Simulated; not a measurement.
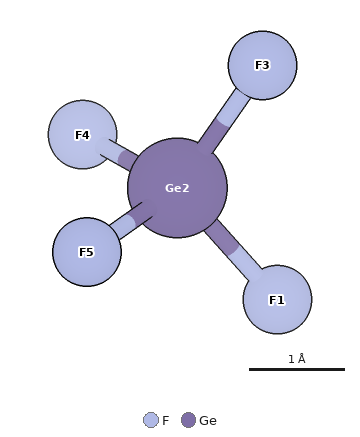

*The structure (ball-and-stick view, seen at a tilt; atoms are numbered from 1 in the order of the input). Sticks mark near contacts.*

# Single-point calculation of GeF₄

System: GeF₄, SMILES [F][Ge]([F])([F])[F].
Method: MP2/def2-TZVPPD, RHF.

The geometry comes from this level: PBE0-D4/def2-TZVP.

Input file:
```yaml
crystal:
  periodic: [false, false, false]
  atoms:
    - {symbol: F, position_ang: [-0.454480, 0.095450, 1.626500]}
    - {symbol: Ge, position_ang: [-0.000000, 0.000000, -0.000000]}
    - {symbol: F, position_ang: [1.278170, -1.095570, -0.164850]}
    - {symbol: F, position_ang: [-1.316060, -0.525960, -0.923330]}
    - {symbol: F, position_ang: [0.492370, 1.526090, -0.538320]}
basis:
  gaussian: {orbitals: def2-TZVPPD.json}
correlation: {method: mp2, frozen_orbitals: {F: 1, Ge: 9}}
```

Hardware: 1 thread of Arm Neoverse V2, 24 GiB of memory available, shared host.

Launched with:
```bash
dft run molecule.yaml --threads 1 --pin off --max-ram 3480MiB --events-out events.jsonl --progress --plain --runs-dir runs
```

What the program printed:
```
Functional definition: HF
  name "HF"
  exchange = exact_x
  correlation = 0
1366 factors; integrals over basis functions are off by at most 8.4e-4 eV
mean field evaluation 1: about -67302.8111 eV, gradient 5.0e1 eV
mean field evaluation 2: about -67302.9522 eV, gradient 5.0e1 eV
mean field evaluation 4: about -67306.5859 eV, gradient 2.7e0 eV
mean field evaluation 8: about -67306.6190 eV, gradient 3.3e-1 eV
mean field -67306.61915049 eV, -2473.4726317155 hartree, gradient 3.4e-6 eV, S^2 0.000000; 0 other end points of the search recorded, 0 dependent functions left out
13 core orbitals not correlated: weight in the atoms' cores, before any rotation towards them, 1.000 or more for the frozen orbitals, at most 0.000 for the correlated occupied ones
reference -67306.61915049 eV, -2473.4726317155 hartree; 21, 21 occupied and 180, 180 virtual orbitals, 1366 factors
second order -34.00980690 eV of doubles, -0.00000000 eV of singles
Total energy: -67340.62895739 eV, -2474.7224690663 hartree
```

Summary:

```json
{"quantity": "outcome", "value": "converged"}
{"quantity": "total energy", "value": "−2474.722469 hartree"}
{"quantity": "SCF energy", "value": "−2473.472632 hartree"}
{"quantity": "MP2 energy", "value": "−2474.722469 hartree"}
{"quantity": "correlation energy", "value": "−1.249837 hartree"}
{"quantity": "basis functions", "value": "214"}
{"quantity": "SCF solution under orbital rotations", "value": "stable"}
{"quantity": "wall time", "value": "8.4 s"}
{"quantity": "peak memory", "value": "0.48 GiB"}
```
